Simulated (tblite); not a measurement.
Geometry relaxation, with input and output: C4H10FNSi

C4H10FNSi, computed with GFN2-xTB geometry optimisation, gas phase (tblite 0.8.0).

It belongs to a series of runs on one base structure; here: H on C replaced by CH2F.

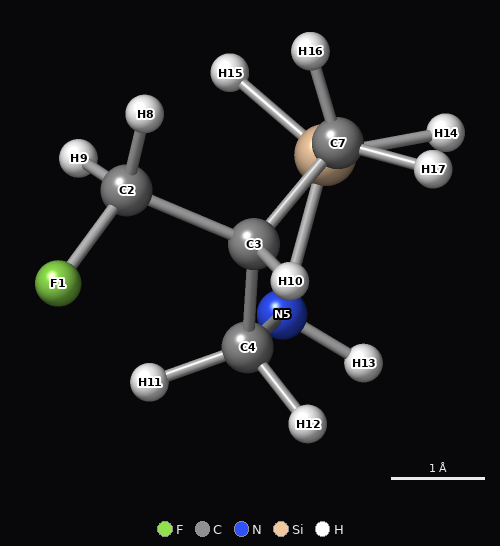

Fig. 1: The starting structure (ball-and-stick view, seen at a tilt; atoms are numbered from 1 in the order of the input).

Summary:

| quantity | value |
| --- | --- |
| outcome | converged |
| total energy | −627.8406 eV |
| hardware | 1 CPU thread, shared host |
| wall time | 0.88 s |
| peak memory | 0.18 GiB |

The input:
```
{"job": {"kind": "relax", "xc": "GFN2-xTB", "basis": "xTB"}, "charge": 0, "multiplicity": 1}
F     -2.611300    -0.671100    -0.915000
C     -1.788600     0.321200    -0.404400
C     -0.609100    -0.359300     0.327500
C      0.208100    -1.213100    -0.527100
N      1.451500    -0.631500    -0.866200
Si     1.570200     0.958700    -0.060400
C      0.141300     0.643900     1.104600
H     -2.317100     0.928400     0.349700
H     -1.400900     0.936200    -1.228400
H     -1.136900    -1.027200     1.079100
H     -0.349400    -1.407700    -1.486800
H      0.383700    -2.189700    -0.025600
H      2.215200    -1.216800    -0.434300
H      2.838900     1.140800     0.671200
H      1.321400     2.096400    -0.960400
H     -0.441400     1.558300     1.338100
H      0.517200     0.144600     2.028600
```

The first line tells a small driver script what to run in tblite; the rest is the geometry in Å.

Launched with:
```bash
OMP_NUM_THREADS=1 python <driver script> task.json out
```

What the program printed:
```
step      E/eV     max force
  0    -626.98597    4.431
  1    -627.36320    0.886
  2    -627.41438    0.629
  3    -627.49739    0.583
  4    -627.52679    0.477
  5    -627.56383    0.358
  6    -627.58315    0.324
  7    -627.60261    0.287
  8    -627.61431    0.293
  9    -627.62379    0.253
 10    -627.63311    0.235
 11    -627.64336    0.266
 12    -627.65416    0.268
 13    -627.66501    0.334
 14    -627.67494    0.298
 15    -627.68025    0.709
 16    -627.69285    0.322
 17    -627.70159    0.247
 18    -627.71374    0.506
 19    -627.71679    0.310
 20    -627.72375    0.159
 21    -627.73193    0.614
 22    -627.73677    0.209
 23    -627.74116    0.159
 24    -627.74929    0.211
 25    -627.75124    0.124
 26    -627.75343    0.090
 27    -627.75442    0.106
 28    -627.75533    0.087
 29    -627.75655    0.111
 30    -627.75840    0.106
 31    -627.76048    0.116
 32    -627.76253    0.116
 33    -627.76499    0.175
 34    -627.76839    0.211
 35    -627.77272    0.184
 36    -627.77702    0.142
 37    -627.78143    0.192
 38    -627.78645    0.195
 39    -627.79314    0.267
 40    -627.80202    0.260
 41    -627.81070    0.212
 42    -627.80411    0.551
 43    -627.81844    0.191
 44    -627.82051    0.131
 45    -627.82553    0.129
 46    -627.82726    0.116
 47    -627.83034    0.147
 48    -627.83184    0.116
 49    -627.83292    0.059
 50    -627.83364    0.084
 51    -627.83458    0.090
 52    -627.83545    0.073
 53    -627.83631    0.086
 54    -627.83707    0.075
 55    -627.83773    0.066
 56    -627.83814    0.038
 57    -627.83837    0.039
 58    -627.83857    0.043
 59    -627.83882    0.054
 60    -627.83907    0.044
 61    -627.83924    0.029
 62    -627.83933    0.024
 63    -627.83941    0.027
 64    -627.83950    0.030
 65    -627.83958    0.020
 66    -627.83963    0.021
 67    -627.83966    0.019
 68    -627.83970    0.020
 69    -627.83976    0.029
 70    -627.83984    0.030
 71    -627.83991    0.026
 72    -627.83996    0.025
 73    -627.84003    0.025
 74    -627.84012    0.026
 75    -627.84021    0.022
 76    -627.84027    0.017
 77    -627.84032    0.016
 78    -627.84037    0.025
 79    -627.84046    0.034
 80    -627.84055    0.028
 81    -627.84060    0.012
 82    -627.84062    0.009
```

Trajectory as extended XYZ (Å, eV, eV/Å), 6 of the 83 frames kept, from step=0 to step=82:
```
17
Properties=species:S:1:pos:R:3:forces:R:3 step=0 energy=-626.98597
F    -2.6113   -0.6711   -0.9150    0.0740   0.7420   0.1450
C    -1.7886    0.3212   -0.4044    0.7280  -0.4000   0.1890
C    -0.6091   -0.3593    0.3275   -3.9570  -0.3740   1.9590
C     0.2081   -1.2131   -0.5271   -0.2640  -2.2280  -1.5180
N     1.4515   -0.6315   -0.8662    2.8110   0.9460   1.2610
Si    1.5702    0.9587   -0.0604    0.9810  -0.1020  -0.6810
C     0.1413    0.6439    1.1046    1.0070   0.9690   1.1250
H    -2.3171    0.9284    0.3497   -0.3030  -0.2370  -0.5730
H    -1.4009    0.9362   -1.2284   -0.3520  -0.1170   0.0070
H    -1.1369   -1.0272    1.0791    0.1800   0.3340  -0.6200
H    -0.3494   -1.4077   -1.4868    0.3490  -0.1340   0.6280
H     0.3837   -2.1897   -0.0256   -0.2340   0.2790  -0.4120
H     2.2152   -1.2168   -0.4343   -0.8040   0.7100  -1.0830
H     2.8389    1.1408    0.6712   -0.1710  -0.0700  -0.1960
H     1.3214    2.0964   -0.9604   -0.0130  -0.2680  -0.0240
H    -0.4414    1.5583    1.3381    0.2990  -0.7970   0.1690
H     0.5172    0.1446    2.0286   -0.3320   0.7490  -0.3750
17
Properties=species:S:1:pos:R:3:forces:R:3 step=16 energy=-627.69285
F    -2.6248   -0.6090   -0.9758    0.0140  -0.0740  -0.0510
C    -1.7728    0.3037   -0.3967   -0.1430   0.0270  -0.0730
C    -0.7010   -0.3936    0.4293   -0.1000   0.1040  -0.0700
C     0.2142   -1.2450   -0.4711    0.0640  -0.0800  -0.0110
N     1.5093   -0.6195   -0.6127   -0.0900   0.2170   0.1850
Si    1.6120    0.9651    0.0140    0.2100   0.0990  -0.1840
C     0.1231    0.6659    1.1540    0.1620   0.0280   0.0730
H    -2.4075    0.9419    0.2280    0.0400   0.0280   0.0080
H    -1.3411    0.8902   -1.2152    0.0390  -0.0160   0.0550
H    -1.2105   -1.0469    1.1468   -0.0160   0.0230  -0.0580
H    -0.2567   -1.3646   -1.4519   -0.0550  -0.0850  -0.0810
H     0.3388   -2.2332   -0.0375    0.0000  -0.3100   0.0880
H     2.2502   -1.2104   -0.9388   -0.0510  -0.0010  -0.1310
H     2.9143    1.2138    0.6390   -0.1440  -0.0460   0.0430
H     1.3511    1.9780   -1.0257   -0.0320   0.0630   0.0950
H    -0.4842    1.5273    1.4154   -0.0020   0.0700  -0.0970
H     0.4785    0.2483    2.0890    0.1020  -0.0470   0.2100
17
Properties=species:S:1:pos:R:3:forces:R:3 step=33 energy=-627.76499
F    -2.5641   -0.6221   -1.0509    0.0150  -0.0350   0.0490
C    -1.7468    0.2893   -0.4223    0.0310   0.0640  -0.0460
C    -0.7062   -0.3945    0.4513    0.0330  -0.0380   0.0210
C     0.2116   -1.2874   -0.4066    0.0450  -0.0140  -0.0090
N     1.5056   -0.6504   -0.5553   -0.0630   0.1090  -0.0110
Si    1.6215    0.9561    0.0128   -0.0630   0.0760   0.0410
C     0.1361    0.6693    1.1595    0.0130  -0.0140   0.0440
H    -2.3984    0.9385    0.1682   -0.0650   0.0090   0.0270
H    -1.2625    0.8684   -1.2089    0.0420   0.1070  -0.1320
H    -1.2434   -1.0156    1.1716   -0.0230  -0.0460   0.0630
H    -0.2524   -1.4501   -1.3865   -0.0240  -0.0890   0.0180
H     0.3434   -2.2661    0.0700    0.0170  -0.0060  -0.0110
H     2.0903   -1.0619   -1.2603    0.0170  -0.0700  -0.0490
H     2.8971    1.1601    0.6968   -0.0280  -0.0130  -0.0480
H     1.3337    2.0446   -0.9406    0.0700  -0.0090   0.0120
H    -0.4598    1.5520    1.3785   -0.0020   0.0000  -0.0210
H     0.4874    0.2818    2.1128   -0.0160  -0.0320   0.0530
17
Properties=species:S:1:pos:R:3:forces:R:3 step=49 energy=-627.83292
F    -2.4655   -0.6233   -1.1564   -0.0060   0.0420   0.0170
C    -1.6935    0.2963   -0.4823    0.0200   0.0080   0.0310
C    -0.7274   -0.4003    0.4673    0.0280  -0.0270   0.0000
C     0.2127   -1.3039   -0.3349    0.0300  -0.0240  -0.0230
N     1.2468   -0.4524   -0.8887    0.0320  -0.0170  -0.0260
Si    1.6026    0.9481    0.0300   -0.0060   0.0240  -0.0200
C     0.1263    0.6441    1.1898   -0.0100   0.0050   0.0150
H    -2.3867    0.9420    0.0656   -0.0140   0.0370  -0.0440
H    -1.1424    0.8696   -1.2332   -0.0490   0.0020  -0.0230
H    -1.3167   -1.0042    1.1644    0.0210  -0.0090   0.0260
H    -0.3361   -1.8039   -1.1385    0.0090  -0.0080  -0.0210
H     0.6349   -2.0812    0.3157    0.0190  -0.0010   0.0350
H     1.8779   -0.9187   -1.5184   -0.0390   0.0230   0.0020
H     2.8973    0.9362    0.7186   -0.0160   0.0010   0.0480
H     1.4585    2.1756   -0.7601    0.0100  -0.0340  -0.0460
H    -0.4585    1.5349    1.4034   -0.0250   0.0260   0.0200
H     0.4630    0.2530    2.1479   -0.0040  -0.0500   0.0080
17
Properties=species:S:1:pos:R:3:forces:R:3 step=66 energy=-627.83963
F    -2.4899   -0.6098   -1.1373   -0.0170   0.0000   0.0130
C    -1.6923    0.3021   -0.4838    0.0030  -0.0050  -0.0050
C    -0.7275   -0.4018    0.4627   -0.0010  -0.0010  -0.0010
C     0.2220   -1.3049   -0.3316   -0.0010   0.0020  -0.0010
N     1.2417   -0.4440   -0.8956    0.0020  -0.0030  -0.0040
Si    1.5972    0.9523    0.0296   -0.0010   0.0040  -0.0070
C     0.1239    0.6386    1.1924    0.0000  -0.0020   0.0010
H    -2.3681    0.9706    0.0600    0.0060   0.0000  -0.0160
H    -1.1485    0.8572   -1.2532    0.0070   0.0000  -0.0020
H    -1.3175   -1.0075    1.1584    0.0060   0.0000   0.0040
H    -0.3183   -1.8238   -1.1294    0.0020   0.0010   0.0030
H     0.6554   -2.0642    0.3345   -0.0020   0.0000  -0.0030
H     1.8609   -0.8968   -1.5453   -0.0050  -0.0030   0.0000
H     2.8646    0.9477    0.7702    0.0040   0.0050  -0.0010
H     1.4823    2.1480   -0.8095    0.0000   0.0040   0.0120
H    -0.4642    1.5223    1.4292    0.0000   0.0010   0.0020
H     0.4714    0.2260    2.1386   -0.0040  -0.0040   0.0050
17
Properties=species:S:1:pos:R:3:forces:R:3 step=82 energy=-627.84062
F    -2.5247   -0.6112   -1.0978    0.0000   0.0030   0.0040
C    -1.6894    0.2992   -0.4903    0.0010   0.0050   0.0010
C    -0.7277   -0.4025    0.4609    0.0000   0.0030  -0.0010
C     0.2228   -1.3038   -0.3337    0.0010   0.0020   0.0020
N     1.2433   -0.4403   -0.8932    0.0050  -0.0050   0.0000
Si    1.5959    0.9559    0.0343   -0.0030   0.0000  -0.0040
C     0.1238    0.6341    1.1958    0.0000   0.0000   0.0000
H    -2.3358    1.0055    0.0403   -0.0060  -0.0020   0.0020
H    -1.1443    0.8135   -1.2869    0.0050  -0.0030  -0.0010
H    -1.3196   -1.0081    1.1551   -0.0010   0.0020  -0.0040
H    -0.3162   -1.8200   -1.1341    0.0020   0.0030   0.0010
H     0.6544   -2.0658    0.3303    0.0070   0.0010  -0.0010
H     1.8621   -0.8907   -1.5449    0.0010   0.0000   0.0000
H     2.8656    0.9586    0.7716   -0.0040  -0.0070  -0.0030
H     1.4745    2.1572   -0.7955   -0.0030   0.0000  -0.0010
H    -0.4639    1.5161    1.4395    0.0010  -0.0010   0.0030
H     0.4723    0.2145    2.1386   -0.0060   0.0000   0.0030
```

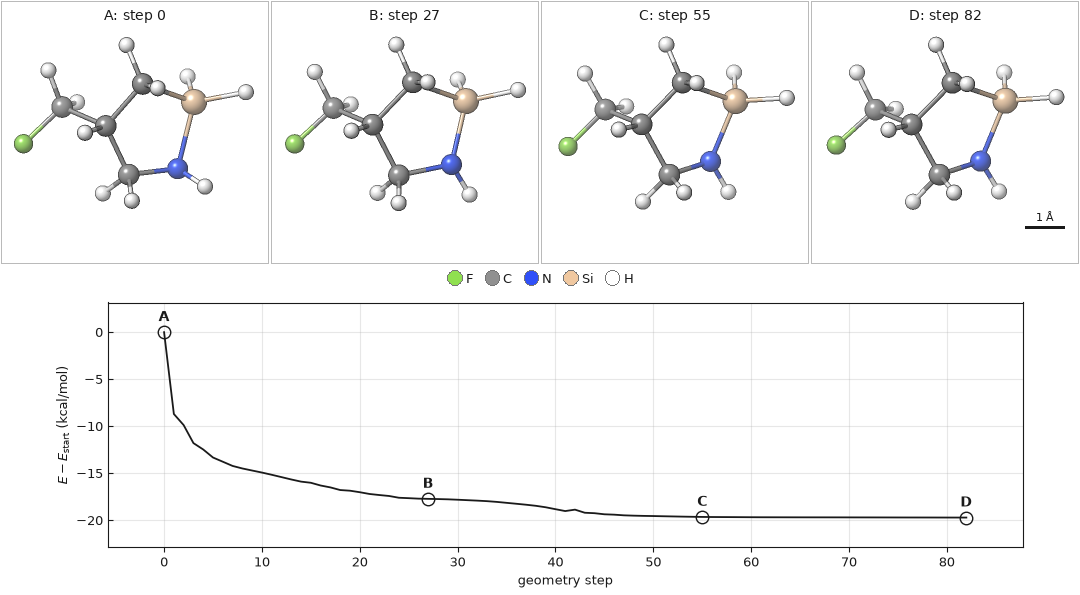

Fig. 2: Frames of the relaxation (ball-and-stick view, seen at a tilt) above the curves, on which the letters mark them (steps are counted from 0).

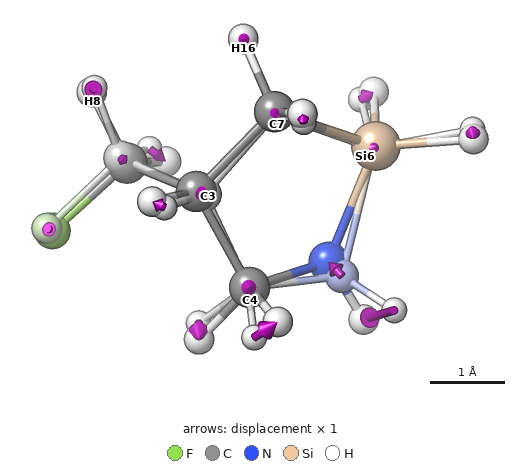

Fig. 3: Start (faint) and end (solid) with the displacements as pink arrows, at true length (ball-and-stick view, seen at a tilt). The two geometries are laid on each other by the best rigid fit. Over 82 geometry steps the energy falls by 19.7 kcal/mol. The largest force component goes from 4 to 0.007 eV/Å. H13 moves most after the best rigid fit: 1.22 Å. By element the largest moves are H 1.22 Å, N 0.29 Å, C 0.21 Å, F 0.20 Å, Si 0.10 Å. Distances before and after: N5–Si6 1.787 → 1.713 Å, C3–C4 1.458 → 1.532 Å, C3–C7 1.474 → 1.530 Å, N5–H13 1.055 → 1.005 Å. Among the angles that change: Si6–N5–H13 105.1° → 126.1°, C4–C3–C7 115.0° → 107.6°, C4–N5–H13 108.1° → 114.6°. (Atoms are counted from 1 in the order of the input.)

Hardware: one thread of Arm Neoverse N1. The machine was shared with other jobs.
